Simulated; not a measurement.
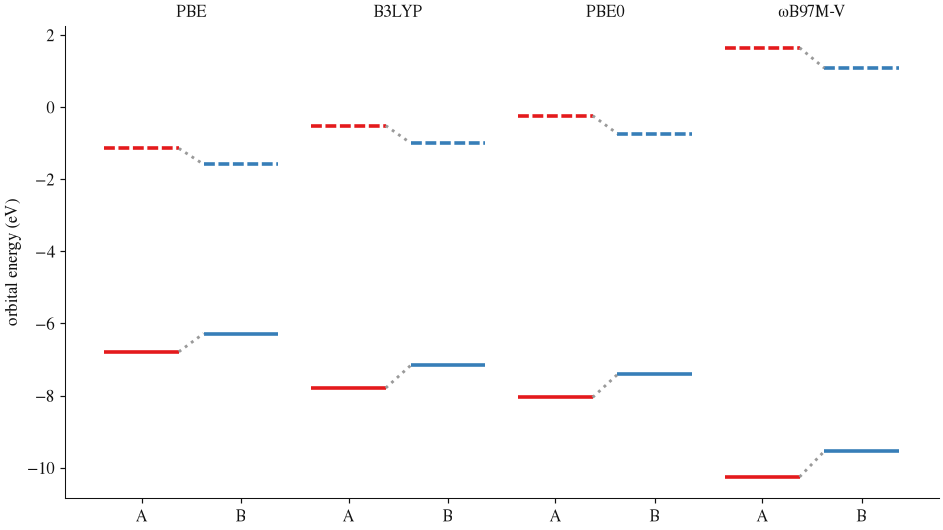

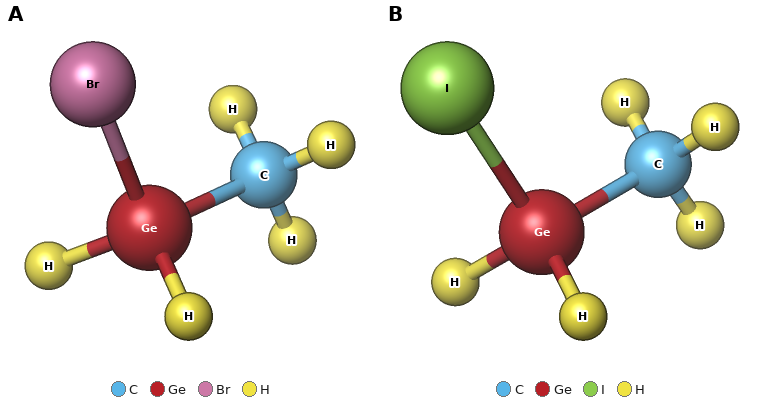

One change: A, CH₅BrGe (SMILES [CH3][GeH2][Br]), becomes B, CH₅GeI (SMILES [CH3][GeH2][I]). Br on Ge is replaced by I. HOMO (solid) and LUMO (dashed) computed in def2-TZVPP at PBE0-D4/def2-TZVP geometries, both minima by their frequencies, gas phase. Empty levels above zero depend strongly on the basis.

### What does the change do to HOMO and LUMO?

PBE: the HOMO rises by 0.51 eV, the LUMO falls by 0.44 eV, and the separation goes from 5.64 to 4.69 eV. B3LYP: the HOMO rises by 0.62 eV, the LUMO falls by 0.48 eV, and the separation goes from 7.28 to 6.17 eV. PBE0: the HOMO rises by 0.64 eV, the LUMO falls by 0.50 eV, and the separation goes from 7.81 to 6.68 eV. ωB97M-V: the HOMO rises by 0.72 eV, the LUMO falls by 0.57 eV, and the separation goes from 11.90 to 10.62 eV.

### Do the functionals agree on the effect?

They agree on the direction for both levels; the HOMO shift lies between 0.51 and 0.72 eV and the LUMO shift between −0.57 and −0.44 eV, while the separations themselves differ by up to 6.3 eV between functionals.

Known limits of this run: core potentials past krypton; spin-orbit coupling is left out, and with I it can shift these values.
